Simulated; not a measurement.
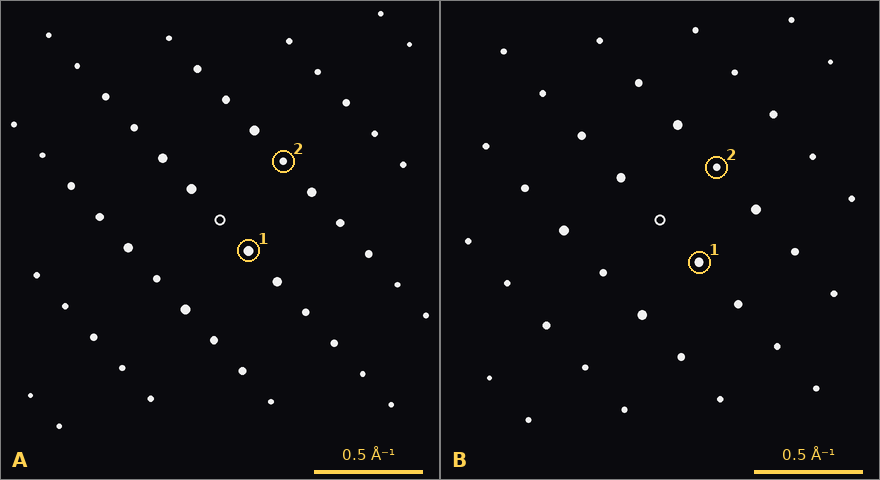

Kinematic electron diffraction patterns (300 kV, B = 0.5 Å², same scale) along [110] of the run's own cell, for the start and the end of one relaxation of SiB2Ir2 with the program, DFT, PAW plane waves, r2scan. k mesh 6×6×6. The start is a generated model structure, and the relaxation ends in the nearest stationary point of its symmetry, not necessarily the ground state. Spot 1 is 0 0 -1 and spot 2 is -1 1 0 in both.

Start structure:

```yaml
crystal:
  lattice:
    - [0.00000, 3.52050, 0.00000]
    - [3.52050, 0.00000, 0.00000]
    - [1.76025, 1.76025, -5.10271]
  atoms:
    - { symbol: Ir, position: [0.75000, 0.25000, 0.50000] }
    - { symbol: Ir, position: [0.25000, 0.75000, 0.50000] }
    - { symbol: B, position: [0.37500, 0.37500, 0.25000] }
    - { symbol: B, position: [0.62500, 0.62500, 0.75000] }
    - { symbol: Si, position: [0.00000, 0.00000, 0.00000] }
```

**Which pattern belongs to the start structure, and which to the relaxed one?**

A is the start: its cell gives d(1) = 5.103 Å, d(2) = 2.489 Å and an angle of 90.0°. B is the relaxed structure, with d(1) = 3.731 Å (-26.9 %), d(2) = 2.767 Å (+11.2 %) and 90.0°.

**What did the relaxation do to the structure and the energy?**

The volume changed by -9.7 % to 11.43 Å³ an atom; with the mean shift removed, the atoms moved by up to 0.10 Å relative to the cell; the space group stayed I4/mmm (No. 139); the free energy fell by 770 meV an atom. Relaxed cell: a = 3.913 Å, b = 3.913 Å, c = 4.645 Å, α = 65.09°, β = 65.09°, γ = 90.00°.

Run time: a run of the calculation behind this (5 atoms in its input) took 85 s (wall time) on 2 threads of Arm Neoverse V1, with a peak memory of 0.55 GiB. Command: `dft run input.yaml --threads 2 --pin off --max-ram 3584MiB --backend cpu --events-out ev --progress --plain --runs-dir out`. The host was shared, and the program was a development build.
